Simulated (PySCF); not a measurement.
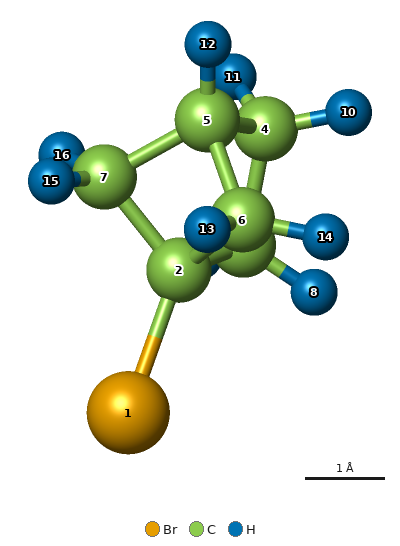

Fig. 1: The structure as given in the input (ball-and-stick view, seen at a tilt; atoms are numbered from 1 in the order of the input).

# Run report: C₆H₉Br, spin–spin coupling calculation

- system: C₆H₉Br
- method: HSE06/6-31G* indirect spin-spin coupling, non-relativistic, gas phase (PySCF 2.14.0)

The geometry comes from this level: GFN2-xTB.

## Input
```
{"job": {"kind": "j", "xc": "HSE06", "basis": "6-31G*"}, "charge": 0, "multiplicity": 1}
Br    -1.252585    -1.149442    -2.410535
C     -0.423822    -0.432968    -0.807349
C     -0.262123     1.083942    -0.761194
C      0.407299     1.186741     0.627816
C      0.442576    -0.302051     0.989487
C      0.938196    -0.936422    -0.322048
C     -0.969592    -0.760661     0.585032
H      0.370944     1.450427    -1.568523
H     -1.221687     1.597313    -0.812048
H      1.405659     1.618703     0.577739
H     -0.187000     1.764214     1.334320
H      0.873227    -0.574507     1.947641
H      1.008506    -2.020332    -0.282383
H      1.824677    -0.514840    -0.791157
H     -1.144241    -1.821976     0.741272
H     -1.817632    -0.179198     0.940518
```

The first line tells a small driver script what to run in PySCF; the rest is the geometry in Å.

Hardware: 1 CPU thread, shared host.

Command:
```bash
OMP_NUM_THREADS=1 python <driver script> task.json out
```

## What the program printed
```
coarse grid: 60664 points
cycle   1  E = -2807.2559590186  dE = -5.203e-02  |g| = 3.926e-01  |ddm| = 3.690e+00
cycle   2  E = -2807.2421115078  dE =  1.385e-02  |g| = 4.676e-01  |ddm| = 8.969e-01
cycle   3  E = -2807.2970121212  dE = -5.490e-02  |g| = 5.227e-02  |ddm| = 5.167e-01
cycle   4  E = -2807.2976078134  dE = -5.957e-04  |g| = 2.577e-02  |ddm| = 1.129e-01
cycle   5  E = -2807.2977608226  dE = -1.530e-04  |g| = 7.560e-03  |ddm| = 3.750e-02
cycle   6  E = -2807.2977723017  dE = -1.148e-05  |g| = 2.881e-03  |ddm| = 1.069e-02
cycle   7  E = -2807.2977741080  dE = -1.806e-06  |g| = 3.120e-04  |ddm| = 3.472e-03
final grid: 128672 points
cycle   8  E = -2807.2975911115  dE = -2.320e-08  |g| = 6.475e-04  |ddm| = 2.609e-03
cycle   9  E = -2807.2975910993  dE =  1.214e-08  |g| = 8.702e-04  |ddm| = 1.537e-03
cycle  10  E = -2807.2975912368  dE = -1.375e-07  |g| = 5.848e-05  |ddm| = 9.231e-04
cycle  11  E = -2807.2975912167  dE =  2.007e-08  |g| = 1.575e-05  |ddm| = 1.062e-04
cycle  12  E = -2807.2975912167  dE = -3.638e-11  |g| = 5.426e-06  |ddm| = 1.969e-05
```

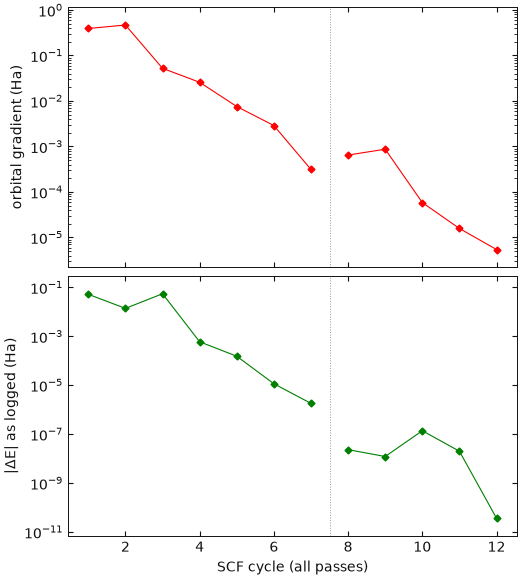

Fig. 2: Convergence of the self-consistent field: orbital gradient and size of the energy change against the SCF cycle. The dotted line marks the change from a coarse to the final integration grid. The first 7 cycles use a coarse grid, the final grid takes over at cycle 8, and the field converges after 12 cycles in all.

```
converged SCF energy = -2807.2975912167

Indirect spin-spin couplings (Hz)
  i      j    bonds     total        FC       PSO       DSO        SD
  1 C    2 C    1     54.600    54.962    -0.744     0.382         -
  1 C    3 C    2      4.136     4.060    -0.037     0.113         -
  1 C    4 C    2    -11.654   -12.127     0.281     0.191         -
  1 C    5 C    1     40.762    40.970    -0.582     0.374         -
  1 C    6 C    1     40.767    40.975    -0.582     0.374         -
  1 C    7 H    2     -4.059    -4.195    -0.174     0.310         -
  1 C    8 H    2     -4.060    -4.195    -0.174     0.310         -
  1 C    9 H    3      2.065     1.990     0.219    -0.144         -
  1 C   10 H    3      2.056     1.980     0.219    -0.143         -
  1 C   11 H    3     20.365    20.316     0.428    -0.379         -
  1 C   12 H    2     -4.255    -4.428    -0.078     0.251         -
  1 C   13 H    2     -3.600    -3.702    -0.075     0.178         -
  1 C   14 H    2     -4.257    -4.430    -0.078     0.251         -
  1 C   15 H    2     -3.598    -3.701    -0.075     0.178         -
  2 C    3 C    1     46.216    45.702     0.249     0.266         -
  2 C    4 C    2      1.431     1.377    -0.013     0.067         -
  2 C    5 C    2     -0.207    -0.193    -0.089     0.075         -
  2 C    6 C    2     -0.210    -0.196    -0.089     0.075         -
  2 C    7 H    1    154.844   153.206     0.463     1.176         -
  2 C    8 H    1    154.835   153.197     0.463     1.176         -
  2 C    9 H    2     -2.593    -2.678     0.102    -0.017         -
  2 C   10 H    2     -2.601    -2.686     0.102    -0.016         -
  2 C   11 H    3      4.338     4.442     0.345    -0.448         -
  2 C   12 H    3      5.530     5.634     0.307    -0.411         -
  2 C   13 H    3      3.150     3.011    -0.085     0.225         -
  2 C   14 H    3      5.532     5.636     0.307    -0.411         -
  2 C   15 H    3      3.153     3.013    -0.085     0.225         -
  3 C    4 C    1     49.768    49.752    -0.259     0.275         -
  3 C    5 C    2     -1.366    -1.344    -0.083     0.062         -
  3 C    6 C    2     -1.370    -1.349    -0.083     0.062         -
  3 C    7 H    2     -2.577    -2.662     0.108    -0.023         -
  3 C    8 H    2     -2.575    -2.660     0.108    -0.023         -
  3 C    9 H    1    150.952   149.349     0.581     1.021         -
  3 C   10 H    1    150.955   149.352     0.581     1.022         -
  3 C   11 H    2      0.261     0.314     0.080    -0.133         -
  3 C   12 H    3      7.369     7.489     0.312    -0.431         -
  3 C   13 H    3      3.502     3.392    -0.062     0.173         -
  3 C   14 H    3      7.374     7.493     0.312    -0.431         -
  3 C   15 H    3      3.505     3.395    -0.063     0.173         -
  4 C    5 C    1     37.473    37.230    -0.044     0.287         -
  4 C    6 C    1     37.462    37.219    -0.044     0.287         -
  4 C    7 H    3      1.664     1.718     0.209    -0.263         -
  4 C    8 H    3      1.674     1.728     0.210    -0.264         -
  4 C    9 H    2     -3.069    -3.124     0.048     0.006         -
  4 C   10 H    2     -3.077    -3.132     0.048     0.007         -
  4 C   11 H    1    156.615   155.309     0.120     1.186         -
  4 C   12 H    2     -2.396    -2.538     0.137     0.005         -
  4 C   13 H    2     -2.597    -2.671     0.135    -0.061         -
  4 C   14 H    2     -2.402    -2.544     0.136     0.005         -
  4 C   15 H    2     -2.596    -2.670     0.135    -0.061         -
  5 C    6 C    2     -8.159    -8.189    -0.068     0.098         -
  5 C    7 H    3      2.138     2.055    -0.055     0.139         -
  5 C    8 H    3      6.022     6.142     0.293    -0.413         -
  5 C    9 H    3      2.164     2.096    -0.025     0.093         -
  5 C   10 H    3      6.607     6.743     0.296    -0.432         -
  5 C   11 H    2     -1.415    -1.423     0.154    -0.145         -
  5 C   12 H    1    158.011   156.506     0.327     1.178         -
  5 C   13 H    1    152.677   151.224     0.282     1.172         -
  5 C   14 H    3      3.619     3.498    -0.026     0.147         -
  5 C   15 H    3     11.998    12.158     0.316    -0.476         -
  6 C    7 H    3      6.022     6.142     0.293    -0.413         -
  6 C    8 H    3      2.134     2.051    -0.055     0.138         -
  6 C    9 H    3      6.611     6.747     0.296    -0.432         -
  6 C   10 H    3      2.173     2.105    -0.025     0.094         -
  6 C   11 H    2     -1.418    -1.427     0.154    -0.146         -
  6 C   12 H    3      3.618     3.497    -0.026     0.147         -
  6 C   13 H    3     12.001    12.162     0.316    -0.476         -
  6 C   14 H    1    158.012   156.507     0.327     1.178         -
  6 C   15 H    1    152.687   151.234     0.281     1.172         -
  7 H    8 H    2    -14.303   -13.896     1.059    -1.465         -
  7 H    9 H    3      9.124     8.921    -0.504     0.708         -
  7 H   10 H    3      2.661     3.378     1.080    -1.797         -
  7 H   11 H    4     -0.492     0.108     1.196    -1.796         -
  7 H   12 H    4     -0.461     0.016     0.912    -1.388         -
  7 H   13 H    4      0.390    -0.300    -1.003     1.692         -
  7 H   14 H    4      1.461     2.170     1.302    -2.011         -
  7 H   15 H    4     -0.589    -0.061     1.061    -1.589         -
  8 H    9 H    3      2.651     3.367     1.079    -1.795         -
  8 H   10 H    3      9.131     8.928    -0.504     0.708         -
  8 H   11 H    4     -0.491     0.110     1.196    -1.797         -
  8 H   12 H    4      1.462     2.171     1.302    -2.010         -
  8 H   13 H    4     -0.588    -0.061     1.061    -1.588         -
  8 H   14 H    4     -0.465     0.012     0.912    -1.389         -
  8 H   15 H    4      0.385    -0.304    -1.002     1.691         -
  9 H   10 H    2    -14.237   -13.441     1.180    -1.975         -
  9 H   11 H    3      1.428     1.728     0.200    -0.500         -
  9 H   12 H    4     -0.558    -0.060     0.927    -1.426         -
  9 H   13 H    4      0.249    -0.273    -0.950     1.472         -
  9 H   14 H    4      1.492     2.132     1.302    -1.942         -
  9 H   15 H    4     -0.739    -0.157     1.077    -1.659         -
 10 H   11 H    3      1.424     1.724     0.200    -0.501         -
 10 H   12 H    4      1.487     2.127     1.302    -1.942         -
 10 H   13 H    4     -0.744    -0.162     1.077    -1.660         -
 10 H   14 H    4     -0.557    -0.059     0.927    -1.426         -
 10 H   15 H    4      0.248    -0.276    -0.953     1.477         -
 11 H   12 H    3      3.304     3.456     0.159    -0.311         -
 11 H   13 H    3     -0.497    -0.001     0.677    -1.173         -
 11 H   14 H    3      3.305     3.457     0.159    -0.311         -
 11 H   15 H    3     -0.498    -0.002     0.678    -1.174         -
 12 H   13 H    2    -10.754   -10.179     1.130    -1.705         -
 12 H   14 H    4      0.463    -0.285    -1.094     1.842         -
 12 H   15 H    4     -0.522     0.115     1.200    -1.837         -
 13 H   14 H    4     -0.521     0.116     1.200    -1.837         -
 13 H   15 H    4      7.784     8.510     1.445    -2.171         -
 14 H   15 H    2    -10.748   -10.173     1.130    -1.706         -
```

## Summary

| quantity | value |
| --- | --- |
| outcome | converged |
| total energy | −2807.297591 hartree |
| HOMO | −7.06 eV |
| LUMO | 0.23 eV |
| dipole moment | 2.57 D |
| wall time | 40 s |
| peak memory | 0.87 GiB |

## Remarks

Settings chosen away from the usual ones: HSE06/6-31G*. Spin–orbit coupling is left out, which matters for the heavy atoms.

Hardware used: one thread of Arm Neoverse V1. The machine was shared with other jobs.
